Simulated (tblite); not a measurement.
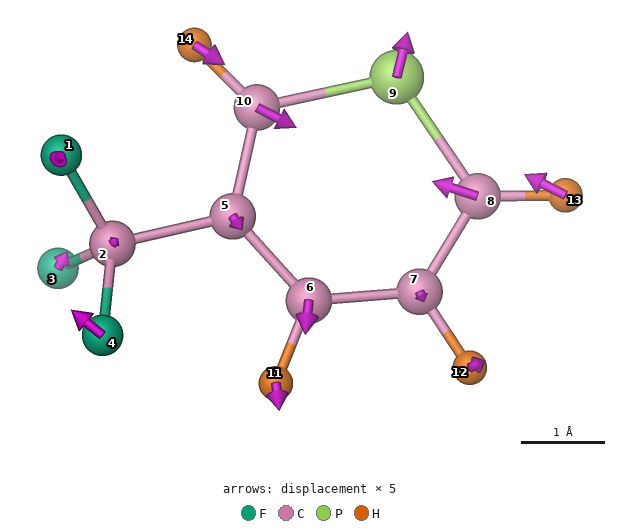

This is a relaxation of C6H4F3P. The starting structure is drawn; purple arrows show the displacements, magnified 5 times. The two geometries are superimposed by the best rigid fit.

The picture is a ball-and-stick view, seen at a tilt.

All numbers below come from tblite, GFN2-xTB geometry optimisation, gas phase. 

Describe the change and its energy.

After 37 geometry steps the energy has fallen by 0.497 eV. The largest moves after the best rigid fit, 0.12 Å, are those of C8 and P9. By element the largest moves are C 0.12 Å, P 0.12 Å, H 0.11 Å, F 0.10 Å. Some distances before and after: C2–F4 1.380 → 1.342 Å, C6–C7 1.357 → 1.386 Å, C6–H11 1.101 → 1.079 Å, P9–C10 1.755 → 1.734 Å. Among the angles between lasting bonds that change: C8–P9–C10 110.8° → 99.8°, C7–C8–P9 114.8° → 125.7°, C5–C10–P9 116.0° → 124.9°. Cost: 0.4 s on 1 thread of Arm Neoverse N1, on a shared host.
